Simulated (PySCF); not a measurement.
# CH$_{5}$BCl$_{2}$OSi: one change and its effect

System: CH$_{5}$BCl$_{2}$OSi.
Method of the first run: GIAO PBE0/6-31G* NMR shielding, non-relativistic, gas phase (PySCF 2.14.0).

The geometry comes from this level: PBE0-D3(BJ)/def2-SVP. Text and figures count atoms from 1; the logs count them from 0 in places.

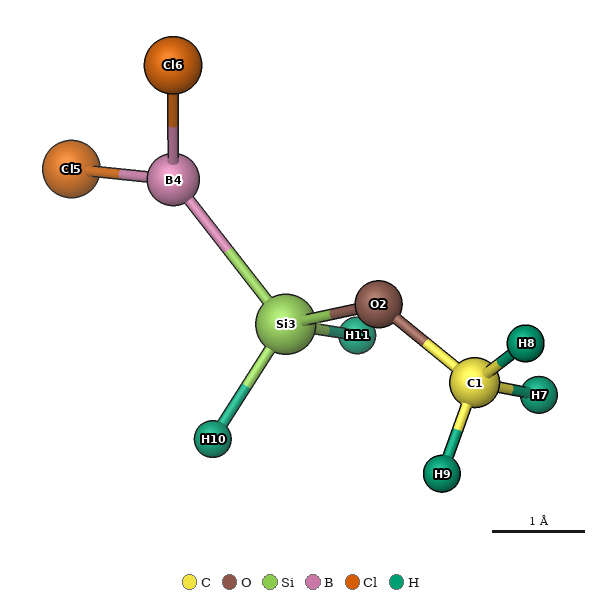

Figure 1. The structure as given in the input (ball-and-stick view, seen at a tilt; atoms are numbered from 1 in the order of the input). Bond lengths as drawn: B–Cl 1.74 to 1.75 Å, B–Si 2.01 Å, C–H 1.10 to 1.11 Å, C–O 1.40 Å, H–Si 1.50 Å and O–Si 1.67 Å.

### The input, the first run
```
{"job": {"kind": "nmr", "xc": "PBE0", "basis": "6-31G*", "pop": true}, "charge": 0, "multiplicity": 1}
C      1.991988     0.357146    -0.315270
O      0.602741     0.384719    -0.483285
Si    -0.482944    -0.299541     0.578322
B     -2.328195    -0.100911    -0.206048
Cl    -3.680430    -0.834813     0.631505
Cl    -2.626340     0.779581    -1.678763
H      2.377878    -0.673979    -0.203772
H      2.464974     0.801153    -1.204358
H      2.314097     0.938535     0.568535
H     -0.426375     0.368688     1.921119
H     -0.167508    -1.750312     0.797144
```

The first line tells a small driver script what to run in PySCF; the rest is the geometry in Å.

Command:
```bash
OMP_NUM_THREADS=1 python <driver script> task.json out
```

Hardware: 1 CPU thread, shared host.

### Output (the first run)
```
coarse grid: 11232 points
cycle   1  E = -1350.4971243799  dE =  5.660e-01  |g| = 6.426e-01  |ddm| = 3.114e+00
cycle   2  E = -1350.3344024961  dE =  1.627e-01  |g| = 1.098e+00  |ddm| = 1.673e+00
cycle   3  E = -1350.5838965142  dE = -2.495e-01  |g| = 6.010e-02  |ddm| = 1.148e+00
cycle   4  E = -1350.5844955083  dE = -5.990e-04  |g| = 3.089e-02  |ddm| = 9.972e-02
cycle   5  E = -1350.5847452506  dE = -2.497e-04  |g| = 9.919e-03  |ddm| = 4.660e-02
cycle   6  E = -1350.5847736090  dE = -2.836e-05  |g| = 1.283e-03  |ddm| = 1.309e-02
cycle   7  E = -1350.5847741194  dE = -5.103e-07  |g| = 2.799e-04  |ddm| = 2.074e-03
final grid: 95904 points
cycle   8  E = -1350.5244830302  dE = -9.389e-06  |g| = 6.824e-03  |ddm| = 1.372e-02
cycle   9  E = -1350.5244755990  dE =  7.431e-06  |g| = 9.378e-03  |ddm| = 1.217e-02
cycle  10  E = -1350.5244931524  dE = -1.755e-05  |g| = 9.869e-04  |ddm| = 7.216e-03
cycle  11  E = -1350.5244933811  dE = -2.288e-07  |g| = 1.139e-04  |ddm| = 1.052e-03
cycle  12  E = -1350.5244933843  dE = -3.190e-09  |g| = 3.384e-05  |ddm| = 1.771e-04
cycle  13  E = -1350.5244933846  dE = -2.763e-10  |g| = 1.232e-05  |ddm| = 5.468e-05
converged SCF energy = -1350.5244933846

GIAO shielding tensors (ppm)
atom      isotropic    diamagn.    paramagn.     s11        s22        s33       span
  0 C      141.962     242.041    -100.078    115.656    118.960    191.271     75.615
  1 O      340.896     391.527     -50.631    302.751    355.920    364.017     61.266
  2 Si     429.991     881.856    -451.866    372.197    388.376    529.399    157.202
  3 B       37.539     199.870    -162.332    -22.877     35.695     99.799    122.676
  4 Cl     621.533    1145.549    -524.016    250.090    668.362    946.147    696.057
  5 Cl     595.238    1146.780    -551.542    203.981    637.738    943.996    740.015
  6 H       28.539      28.202       0.337     24.644     26.364     34.609      9.965
  7 H       28.256      27.981       0.276     23.846     26.505     34.418     10.572
  8 H       28.473      28.067       0.406     24.644     26.127     34.648     10.004
  9 H       26.899      29.343      -2.444     23.320     26.364     31.013      7.693
 10 H       26.895      29.487      -2.592     23.326     26.467     30.891      7.565
```

The input of the second run differs as follows (lines with − go, lines with + come):
```diff
-"basis": "6-31G*"
+"basis": "cc-pVTZ"
```

Predict how the results change.

The total energy of the second run is 105.0 kcal/mol lower, which measures the change of settings and not a stability. The HOMO goes from −8.01 to −8.15 eV. The LUMO goes from −2.04 to −2.11 eV. The dipole moment goes from 1.65 to 1.41 D. Of all shieldings, the largest change is that of Si3, by −38.6 ppm. The number of SCF iterations is the same. The basis functions go from 106 to 262.

### Output (the second run)
```
coarse grid: 11232 points
cycle   1  E = -1350.5889058361  dE =  5.516e-01  |g| = 6.729e-01  |ddm| = 6.055e+00
cycle   2  E = -1350.4116543366  dE =  1.773e-01  |g| = 1.172e+00  |ddm| = 2.133e+00
cycle   3  E = -1350.6738565549  dE = -2.622e-01  |g| = 7.149e-02  |ddm| = 1.375e+00
cycle   4  E = -1350.6746840412  dE = -8.275e-04  |g| = 3.265e-02  |ddm| = 1.273e-01
cycle   5  E = -1350.6748966601  dE = -2.126e-04  |g| = 1.163e-02  |ddm| = 5.916e-02
cycle   6  E = -1350.6749323553  dE = -3.570e-05  |g| = 2.467e-03  |ddm| = 1.846e-02
cycle   7  E = -1350.6749340376  dE = -1.682e-06  |g| = 4.475e-04  |ddm| = 3.994e-03
final grid: 95904 points
cycle   8  E = -1350.6917360585  dE = -3.720e-05  |g| = 7.839e-03  |ddm| = 6.424e-02
cycle   9  E = -1350.6917257341  dE =  1.032e-05  |g| = 1.105e-02  |ddm| = 2.334e-02
cycle  10  E = -1350.6917473544  dE = -2.162e-05  |g| = 1.257e-03  |ddm| = 1.299e-02
cycle  11  E = -1350.6917476730  dE = -3.186e-07  |g| = 1.870e-04  |ddm| = 1.899e-03
cycle  12  E = -1350.6917476805  dE = -7.569e-09  |g| = 5.673e-05  |ddm| = 3.415e-04
cycle  13  E = -1350.6917476812  dE = -6.385e-10  |g| = 1.660e-05  |ddm| = 9.810e-05
converged SCF energy = -1350.6917476812

GIAO shielding tensors (ppm)
atom      isotropic    diamagn.    paramagn.     s11        s22        s33       span
  0 C      133.128     238.158    -105.030    105.324    106.961    187.099     81.775
  1 O      338.469     385.173     -46.705    301.475    353.840    360.091     58.615
  2 Si     391.434     888.397    -496.963    330.523    345.222    498.558    168.034
  3 B       26.919     193.517    -166.599    -36.491     23.568     93.680    130.171
  4 Cl     605.391    1145.784    -540.393    227.290    663.771    925.113    697.824
  5 Cl     580.126    1146.664    -566.538    186.803    636.309    917.265    730.462
  6 H       27.885      28.900      -1.016     24.228     25.442     33.984      9.757
  7 H       27.603      28.371      -0.769     23.374     25.536     33.898     10.524
  8 H       27.834      28.812      -0.979     24.186     25.284     34.032      9.847
  9 H       26.343      29.857      -3.514     23.103     25.671     30.255      7.152
 10 H       26.356      30.019      -3.663     23.127     25.773     30.169      7.042
```

### The two runs side by side

```csv
quantity,the first run,the second run
outcome,converged,converged
total energy (hartree),−1350.524493,−1350.691748
HOMO (eV),−8.01,−8.15
LUMO (eV),−2.04,−2.11
dipole moment (D),1.65,1.41
shielding of C1 (ppm),142.0,133.1
shielding of O2 (ppm),340.9,338.5
shielding of Si3 (ppm),430.0,391.4
shielding of B4 (ppm),37.5,26.9
shielding of Cl5 (ppm),621.5,605.4
shielding of Cl6 (ppm),595.2,580.1
shielding of H7 (ppm),28.5,27.9
SCF iterations,13,13
basis functions,106,262
wall time (shared host),18 s,68 s
```

Hardware for the timed runs behind this: one thread of Arm Neoverse N1. The machines were shared with other jobs.
